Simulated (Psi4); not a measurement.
# Single-point calculation, with input and output: C$_{2}$H$_{4}$GaN

C$_{2}$H$_{4}$GaN, computed with B3LYP/def2-TZVP, RKS (Psi4 1.11).

The geometry comes from this level: PBE0-D4/def2-TZVP.

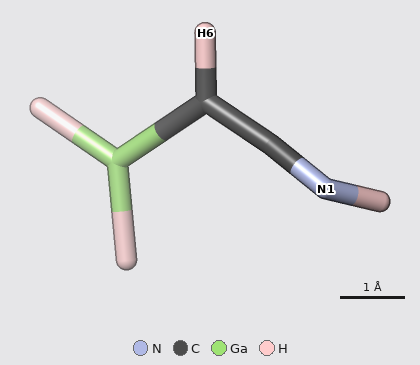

Figure 1. The input geometry (stick view, seen at a tilt; atoms are numbered from 1 in the order of the input). Sticks mark near contacts.

Summary:

```csv
quantity,value
outcome,converged
total energy,−2058.276255 hartree
basis functions,165
HOMO,−6.92 eV
LUMO,−1.77 eV
dipole moment,1.47 D
hardware,"1 thread of Intel Xeon @ 2.50GHz (Skylake/Cascade Lake), 16 GiB of memory available, shared host"
wall time,17 s
peak memory,1.1 GiB
```

Input file (job.dat):
```
memory 1600 MB

molecule system {
  N      0.336900     2.061700    -0.854600
  C      0.365600     1.114900    -0.096000
  C      0.472300     0.025700     0.622800
  Ga    -0.381300    -1.593600     0.007200
  H     -0.411400     2.740600    -0.770200
  H      1.040500     0.073900     1.545200
  H     -0.231900    -2.886400     0.876300
  H     -1.190600    -1.536800    -1.330700
  symmetry c1
}

set basis def2-TZVP
set reference rks
set scf_type df
set guess sapgau

E, wfn = energy('b3lyp', return_wfn=True)
print_variables()
```

Launched with:
```bash
psi4 job.dat job.out -n 1
```

Log:
```
Psi4 1.11 release

   => Loading Basis Set <=

    Name: DEF2-TZVP
    Role: ORBITAL
    Keyword: BASIS

         ---------------------------------------------------------
                                   SCF
                              RKS Reference
                        1 Threads,   1525 MiB Core
         ---------------------------------------------------------

  ==> Geometry <==

    Molecular point group: c1
    Full point group: C1

    Geometry (in Angstrom), charge = 0, multiplicity = 1:

       Center              X                  Y                   Z               Mass
    ------------   -----------------  -----------------  -----------------  -----------------
         N            0.447827358804     2.682678522914    -0.811106340237    14.003074004430
         C            0.476527358804     1.735878522914    -0.052506340237    12.000000000000
         C            0.583227358804     0.646678522914     0.666293659763    12.000000000000
         GA          -0.270372641196    -0.972621477086     0.050693659763    68.925573500000
         H           -0.300472641196     3.361578522914    -0.726706340237     1.007825032230
         H            1.151427358804     0.694878522914     1.588693659763     1.007825032230
         H           -0.120972641196    -2.265421477086     0.919793659763     1.007825032230
         H           -1.079672641196    -0.915821477086    -1.287206340237     1.007825032230

  Running in c1 symmetry.

  Rotational constants: A =      0.77723  B =      0.06976  C =      0.06434 [cm^-1]
  Rotational constants: A =  23300.87935  B =   2091.27783  C =   1929.00931 [MHz]
  Nuclear repulsion =  206.759086002099480

  Charge       = 0
  Multiplicity = 1
  Electrons    = 54
  Nalpha       = 27
  Nbeta        = 27

  ==> Algorithm <==

  SCF Algorithm Type is DF.
  DIIS enabled.
  MOM disabled.
  Fractional occupation disabled.
  Guess Type is SAPGAU.
  Energy threshold   = 1.00e-06
  Density threshold  = 1.00e-06
  Integral threshold = 1.00e-12

  ==> Primary Basis <==

  Basis Set: DEF2-TZVP
    Blend: DEF2-TZVP
    Number of shells: 65
    Number of basis functions: 165
    Number of Cartesian functions: 187
    Spherical Harmonics?: true
    Max angular momentum: 3

  ==> DFT Potential <==

   => LibXC <=

    Version 7.1.2

   => Composite Functional: B3LYP <=

    B3LYP Hyb-GGA Exchange-Correlation Functional

    Deriv               =              1
    GGA                 =           TRUE
    Meta                =          FALSE

    Exchange Hybrid     =           TRUE
    MP2 Hybrid          =          FALSE

   => Exchange Functionals <=

    0.0800   Slater exchange
    0.7200         Becke 88

   => Exact (HF) Exchange <=

    0.2000               HF

   => Correlation Functionals <=

    0.1900   Vosko, Wilk & Nusair (VWN5_RPA)
    0.8100   Lee, Yang & Parr

   => LibXC Density Thresholds  <==

    XC_HYB_GGA_XC_B3LYP:  1.00E-15

   => Molecular Quadrature <=

    Radial Scheme          =       TREUTLER
    Pruning Scheme         =           NONE
    Nuclear Scheme         =       TREUTLER

    Blocking Scheme        =         OCTREE
    BS radius alpha        =              1
    Pruning alpha          =              1
    Radial Points          =             75
    Spherical Points       =            302
    Total Points           =         173834
    Total Blocks           =           1369
    Max Points             =            256
    Max Functions          =            158
    Weights Tolerance      =       1.00E-15

   => Loading Basis Set <=

    Name: (DEF2-TZVP AUX)
    Role: JKFIT
    Keyword: DF_BASIS_SCF

   => Loading Basis Set <=

    Name: SAP_HELFEM_LARGE
    Role: ORBITAL
    Keyword: SAPGAU_BASIS

  ==> Integral Setup <==

  DFHelper Memory: AOs need 0.119 GiB; user supplied 0.500 GiB.
  SCF_SUBTYPE=INCORE selected. In-core MEM_DF algorithm will be used.
  Using in-core AOs.

  ==> MemDFJK: Density-Fitted J/K Matrices <==

    J tasked:                   Yes
    K tasked:                   Yes
    wK tasked:                   No
    Memory [MiB]:               511
    Algorithm:                 Core
    Schwarz Cutoff:           1E-12
    Mask sparsity (%):       3.8494
    Fitting Condition:        1E-10

   => Auxiliary Basis Set <=

  Basis Set: (DEF2-TZVP AUX)
    Blend: DEF2-UNIVERSAL-JKFIT
    Number of shells: 159
    Number of basis functions: 565
    Number of Cartesian functions: 722
    Spherical Harmonics?: true
    Max angular momentum: 5

  Cached 100.0% of DFT collocation blocks in 0.618 [GiB].

  Minimum eigenvalue in the overlap matrix is 7.2898930932E-05.
  Reciprocal condition number of the overlap matrix is 1.0429475909E-05.
    Using symmetric orthogonalization.

  ==> Pre-Iterations <==

   -------------------------------------------------------
    Irrep   Nso     Nmo     Nalpha   Nbeta   Ndocc  Nsocc
   -------------------------------------------------------
     A        165     165      27      27      27       0
   -------------------------------------------------------
    Total     165     165      27      27      27       0
   -------------------------------------------------------

  ==> Iterations <==

                           Total Energy        Delta E     RMS |[F,P]|

   @DF-RKS iter   1: -2057.71871972095914   -2.05772e+03   7.26420e-03 DIIS/ADIIS
   @DF-RKS iter   2: -2056.59852749703759    1.12019e+00   9.98468e-03 DIIS/ADIIS
   @DF-RKS iter   3: -2058.20760356826304   -1.60908e+00   1.95071e-03 DIIS/ADIIS
   @DF-RKS iter   4: -2058.25907630164102   -5.14727e-02   1.21740e-03 DIIS/ADIIS
   @DF-RKS iter   5: -2058.27228130236608   -1.32050e-02   5.57275e-04 DIIS/ADIIS
   @DF-RKS iter   6: -2058.27584005938752   -3.55876e-03   1.68141e-04 DIIS/ADIIS
   @DF-RKS iter   7: -2058.27621767969868   -3.77620e-04   5.39723e-05 DIIS
   @DF-RKS iter   8: -2058.27625441592318   -3.67362e-05   7.81108e-06 DIIS
   @DF-RKS iter   9: -2058.27625519890853   -7.82985e-07   2.97154e-06 DIIS
   @DF-RKS iter  10: -2058.27625526347583   -6.45673e-08   7.10651e-07 DIIS
  Energy and wave function converged.

  ==> Post-Iterations <==

   Electrons on quadrature grid:
      Ntotal   =   54.0000162218 ; deviation = 1.622e-05

    Orbital Energies [Eh]
    ---------------------

    Doubly Occupied:

       1A   -372.551066     2A    -45.915550     3A    -40.669751
       4A    -40.665419     5A    -40.665411     6A    -14.336654
       7A    -10.252439     8A    -10.171984     9A     -5.492221
      10A     -3.781973    11A     -3.771271    12A     -3.770864
      13A     -0.945817    14A     -0.835869    15A     -0.829629
      16A     -0.828743    17A     -0.827416    18A     -0.824771
      19A     -0.750235    20A     -0.579740    21A     -0.486417
      22A     -0.464340    23A     -0.396882    24A     -0.378420
      25A     -0.306928    26A     -0.300998    27A     -0.254241

    Virtual:

      28A     -0.064943    29A     -0.013481    30A      0.021232
      31A      0.030737    32A      0.051375    33A      0.061528
      34A      0.097698    35A      0.109905    36A      0.130690
      37A      0.163266    38A      0.177104    39A      0.184246
      40A      0.210476    41A      0.228227    42A      0.242586
      43A      0.250732    44A      0.267522    45A      0.287166
      46A      0.302412    47A      0.312458    48A      0.339424
      49A      0.342192    50A      0.375973    51A      0.379309
      52A      0.392606    53A      0.426353    54A      0.452523
      55A      0.458551    56A      0.478111    57A      0.486485
      58A      0.520261    59A      0.553327    60A      0.612601
      61A      0.629525    62A      0.651862    63A      0.732636
      64A      0.753564    65A      0.768027    66A      0.791511
      67A      0.825602    68A      0.875405    69A      0.884018
      70A      0.913880    71A      0.921523    72A      0.968421
      73A      0.979478    74A      1.021936    75A      1.050070
      76A      1.088194    77A      1.090557    78A      1.116397
      79A      1.122281    80A      1.170799    81A      1.206596
      82A      1.241161    83A      1.261762    84A      1.309030
      85A      1.341326    86A      1.382720    87A      1.439867
      88A      1.473739    89A      1.499044    90A      1.574232
      91A      1.594681    92A      1.634599    93A      1.702339
      94A      1.732560    95A      1.761764    96A      1.821839
      97A      1.851407    98A      1.898923    99A      1.922491
     100A      2.018318   101A      2.029014   102A      2.040915
     103A      2.105498   104A      2.154620   105A      2.192321
     106A      2.274931   107A      2.279495   108A      2.320361
     109A      2.325150   110A      2.343349   111A      2.359596
     112A      2.379262   113A      2.450174   114A      2.493928
     115A      2.539818   116A      2.595900   117A      2.627383
     118A      2.645251   119A      2.680966   120A      2.710158
     121A      2.754778   122A      2.776420   123A      2.803637
     124A      2.843433   125A      2.891305   126A      2.931633
     127A      2.968757   128A      3.015661   129A      3.048111
     130A      3.091761   131A      3.145047   132A      3.171540
     133A      3.214570   134A      3.239640   135A      3.347889
     136A      3.358610   137A      3.449543   138A      3.517782
     139A      3.565657   140A      3.623877   141A      3.652318
     142A      3.687413   143A      3.748034   144A      3.973417
     145A      4.111909   146A      4.125661   147A      4.281560
     148A      4.334573   149A      4.467935   150A      4.547134
     151A      4.574227   152A      4.640380   153A      4.681994
     154A      4.702998   155A      5.165773   156A      5.181712
     157A      5.365449   158A      5.532712   159A      5.591457
     160A      5.644170   161A      5.730813   162A      5.964646
     163A     22.544695   164A     23.308298   165A     32.044264

    Final Occupation by Irrep:
              A
    DOCC [    27 ]
    NA   [    27 ]
    NB   [    27 ]

  @DF-RKS Final Energy: -2058.27625526347583

   => Energetics <=

    Nuclear Repulsion Energy =            206.7590860020994796
    One-Electron Energy =               -3274.3072420012431394
    Two-Electron Energy =                1085.2447516508416356
    DFT Exchange-Correlation Energy =     -75.9728509151739786
    Empirical Dispersion Energy =           0.0000000000000000
    VV10 Nonlocal Energy =                  0.0000000000000000
    Total Energy =                      -2058.2762552634758322

Computation Completed

Properties will be evaluated at   0.000000,   0.000000,   0.000000 [a0]

Properties computed using the SCF density matrix

 Multipole Moments:

 ------------------------------------------------------------------------------------
     Multipole            Electronic (a.u.)      Nuclear  (a.u.)        Total (a.u.)
 ------------------------------------------------------------------------------------

 L = 1.  Multiply by 2.5417464519 to convert [e a0] to [Debye]
 Dipole X            :         -1.7711835            1.4401175           -0.3310660
 Dipole Y            :         -6.8840215            7.1772559            0.2932344
 Dipole Z            :          0.2413507            0.1342795            0.3756301
 Magnitude           :                                                    0.5802492

 ------------------------------------------------------------------------------------

	total time  =         15 seconds =       0.25 minutes

  Variable Map:
  ----------------------------------------------------------------------------
  "CURRENT ENERGY"              =>   -2058.276255263476
  "CURRENT REFERENCE ENERGY"    =>   -2058.276255263476
  "DD SOLVATION ENERGY"         =>       0.000000000000
  "DFT FUNCTIONAL TOTAL ENERGY" =>   -2058.276255263476
  "DFT TOTAL ENERGY"            =>   -2058.276255263476
  "DFT VV10 ENERGY"             =>       0.000000000000
  "DFT XC ENERGY"               =>     -75.972850915174
  "GRID ELECTRONS ALPHA"        =>      27.000008110912
  "GRID ELECTRONS BETA"         =>      27.000008110912
  "GRID ELECTRONS TOTAL"        =>      54.000016221823
  "NUCLEAR REPULSION ENERGY"    =>     206.759086002099
  "ONE-ELECTRON ENERGY"         =>   -3274.307242001243
  "PCM POLARIZATION ENERGY"     =>       0.000000000000
  "PE ENERGY"                   =>       0.000000000000
  "SCF ITERATION ENERGY"        =>   -2058.276255263476
  "SCF ITERATIONS"              =>      10.000000000000
  "SCF TOTAL ENERGY"            =>   -2058.276255263476
  "TWO-ELECTRON ENERGY"         =>    1085.244751650842
  "XC GRID RADIAL POINTS"       =>      75.000000000000
  "XC GRID SPHERICAL POINTS"    =>     302.000000000000
  "XC GRID TOTAL POINTS"        =>  173834.000000000000

  Array Variable Map:
  ----------------------------------------------------------------------------
  "CURRENT DIPOLE"              =>      -0.331066009160 ... 0.375630127070 1 by 3
  "SCF DIPOLE"                  =>      -0.331066009160 ... 0.375630127070 1 by 3
  "SCF TOTAL ENERGIES"          =>   -2057.718719720959 ... -2058.276255263476 1 by 10

    Psi4 run time: 0:00:14.69
```

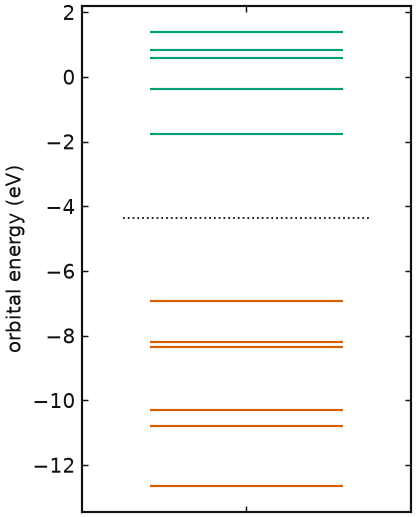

Figure 2. Orbital energies near the frontier; the dotted line parts filled from empty levels, and levels within 0.02 eV of each other stand side by side. Highest filled −6.92 eV, lowest empty −1.77 eV, 5.15 eV apart.
